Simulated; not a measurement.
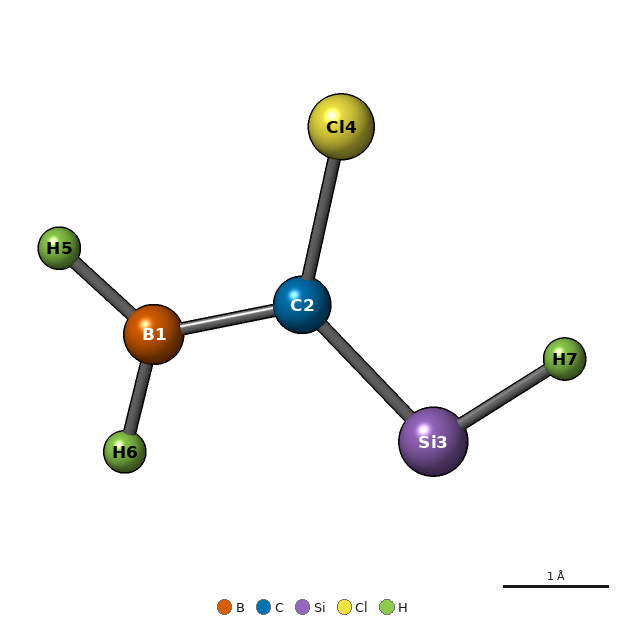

Orthographic view with a scale bar. State: charge −1, singlet. The geometry was computed by an optimisation with PBE-D4/def2-SVPD. No frequency run is at hand to confirm it as a minimum.

Give an XYZ file in the frame of the picture: x to the right, y up, z towards the viewer, origin at the mean of the atomic positions.

```xyz
7
CH3BClSi
B   -1.24  -0.10  -0.28
C    0.19   0.18   0.09
Si   1.44  -1.13  -0.05
Cl   0.56   1.89   0.68
H   -2.14   0.72  -0.21
H   -1.51  -1.23  -0.68
H    2.70  -0.34   0.44
```

The calculation behind this (7 atoms in its input) took 18 s on 2 threads of Arm Neoverse V2. The host was shared, so the time is rough. The program was a development build.
